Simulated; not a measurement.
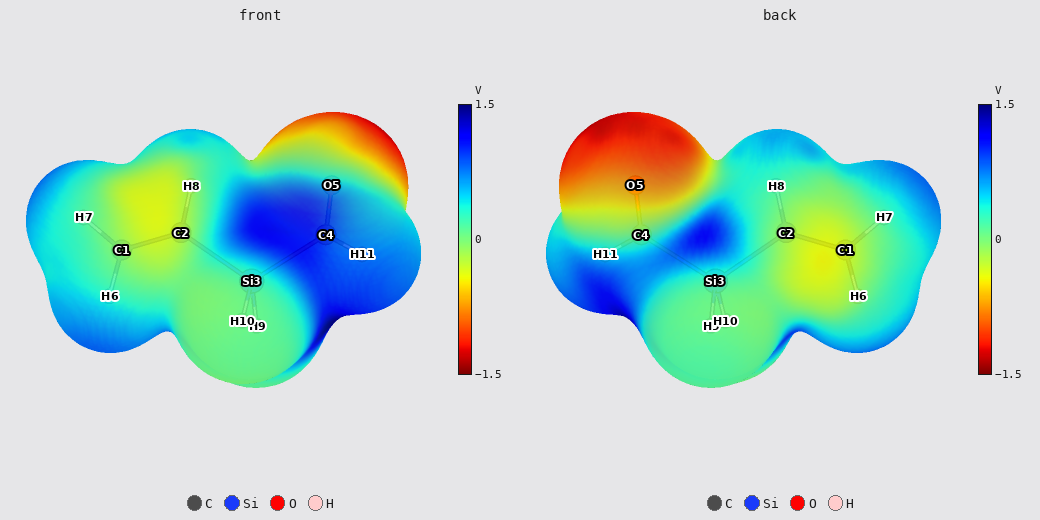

*C₃H₆OSi (SMILES C=C[SiH2]C=O). The electrostatic potential painted on the density surface at 0.002 e/bohr³, seen from the front and from behind; the colour scale runs from red (negative) to blue (positive).*

Not at a stationary point (largest force 1.6 eV/Å).

Level of theory: SCF revpbe, Gaussian basis.

Input

```
crystal:
  periodic: [false, false, false]
  atoms:
    - { symbol: C, position_ang: [-1.6726, -0.1936, 1.3665] }
    - { symbol: C, position_ang: [-0.4082, -0.202, 0.9238] }
    - { symbol: Si, position_ang: [0.1956, 0.4654, -0.6847] }
    - { symbol: C, position_ang: [1.8338, -0.2544, -1.2408] }
    - { symbol: O, position_ang: [2.6727, -0.5658, -0.4062] }
    - { symbol: H, position_ang: [-2.4932, 0.226, 0.7906] }
    - { symbol: H, position_ang: [-1.9181, -0.6152, 2.3378] }
    - { symbol: H, position_ang: [0.3794, -0.6314, 1.5362] }
    - { symbol: H, position_ang: [0.2754, 1.9477, -0.5823] }
    - { symbol: H, position_ang: [-0.844, 0.1947, -1.7158] }
    - { symbol: H, position_ang: [1.9791, -0.3713, -2.3252] }
basis:
  gaussian:
    orbitals: def2-SVP
hamiltonian:
  xc: revpbe
output:
  orbitals: {}
  forces: true
```

Command:

```sh
python c3h6osi_methods.py
```

Where is the surface potential most negative and most positive?

Answer. The most negative region (about −1.3 V) lies over O5, the most positive (about +1.4 V) over Si3. O5 is a likely acceptor of a hydrogen bond.

Timing: the run behind this (11 atoms in its input) took 2.8 s (wall time) on one thread of Arm Neoverse V2. The host was shared, so the time is rough. The program was a development build.
